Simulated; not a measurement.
# Work function of Cl/Pt(100)

A slab of Cl/Pt(100) between vacuum on both sides (PBE, 6 × 6 k-points in the plane). The curve is the electrostatic potential energy of an electron, averaged over planes parallel to the surface; zero is the Fermi level.

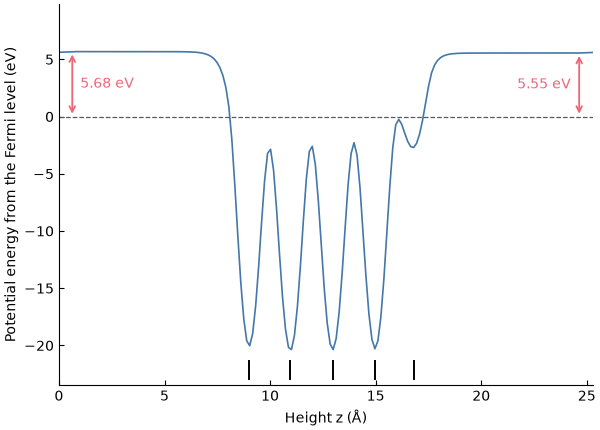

Away from the slab the potential is flat, and its height above the Fermi level is the work function: 5.55 eV on the upper face and 5.68 eV on the lower one. The difference of 0.13 eV is the step that the slab's dipole makes between its two sides. The ticks at the foot mark the five atomic layers, the adsorbate among them, 7.8 Å from the first to the last. There is one Cl atom to 15.4 Å² of surface. Cl sits on the upper face alone, in hollows; whether it would rather sit elsewhere isn't told here. The lower face is bare. Near the atoms the curve depends on how their cores are smoothed; only its flat parts count here. With so few layers the work function can still change by about a tenth of an eV as the slab grows.

Unless a measurement is named, the values are calculated.

The run (relaxation of atoms and DOS, PBE, Pt8Cl, 18 atoms, k-mesh 6×6×1, cutoff 420 eV) took 4.4 min on 4 threads of Arm Neoverse V1, shared host.
